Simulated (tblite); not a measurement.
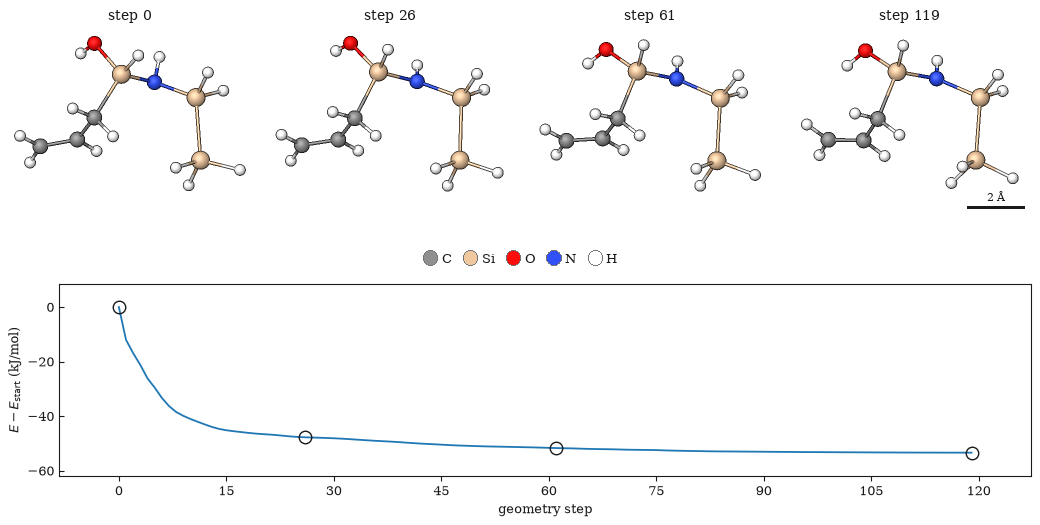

Frames of a relaxation of C3H13NOSi3, marked on the history of the run. The picture is a ball-and-stick view, seen face on.

Theory: GFN2-xTB geometry optimisation, gas phase (tblite 0.8.0). 

> Describe the path.

The energy falls by 53.4 kJ/mol in 119 geometry steps. An H atom moves most after the best rigid fit: 0.68 Å. By element the largest moves are H 0.68 Å, O 0.43 Å, C 0.42 Å, N 0.28 Å, Si 0.18 Å. Among the contacts that change: Si–Si 2.839 → 3.154 Å, N–Si 1.694 → 1.741 Å, C–Si 1.879 → 1.911 Å, O–Si 1.656 → 1.628 Å. Bond angles that change, for instance: Si–N–Si 113.4° → 130.6°, O–Si–N 100.0° → 108.0°, C–C–Si 116.2° → 109.2°. Among other motions, groups turn about O–Si by about 25°, C–C by about 25°. The run took 2.3 s on 1 thread of AMD EPYC 7R43 64-Core Processor, on a shared host. From step 0 to 26: an H atom moves most (0.42 Å), energy −47.7 kJ/mol. From step 26 to 61: an H atom moves most (0.55 Å), energy −3.94 kJ/mol. From step 61 to 119: H atoms move most (0.36 Å), energy −1.69 kJ/mol.
